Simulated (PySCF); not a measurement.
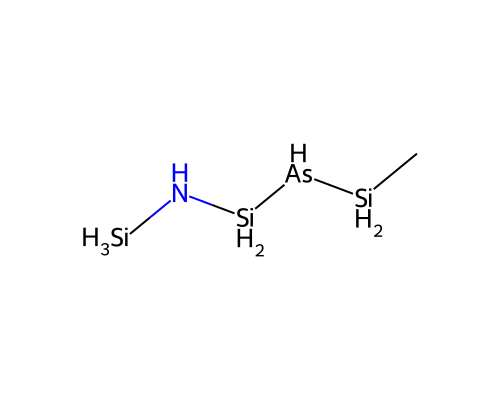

Computed geometry: GFN2-xTB optimisation. No frequency run is at hand to confirm it as a minimum. Level of theory: CAM-B3LYP/def2-SVPD, gas phase (PySCF 2.14.0). Excitations: vertical, linear response.

Give the dipole moment at this level.

Answer. 0.65 D.

What is the mean static polarisability?

Answer. 133.2 bohr³.

Give the lowest vertical singlet excitation at this level.

Answer. 5.88 eV.

What is the brightest of the 8 lowest singlets?

Answer. 6.82 eV.

The geometry is semi-empirical. Around As, Si such bond lengths and angles can be off by a tenth of an ångström or more and by several degrees, and values that hang on the shape move with them.

Time and hardware: the TDDFT CAM-B3LYP/def2-SVPD run behind this (18 atoms in its input) took 92 s of wall time on one thread of Arm Neoverse V1, with a peak memory of 1.2 GiB. The host was shared with other jobs, which can slow a run.
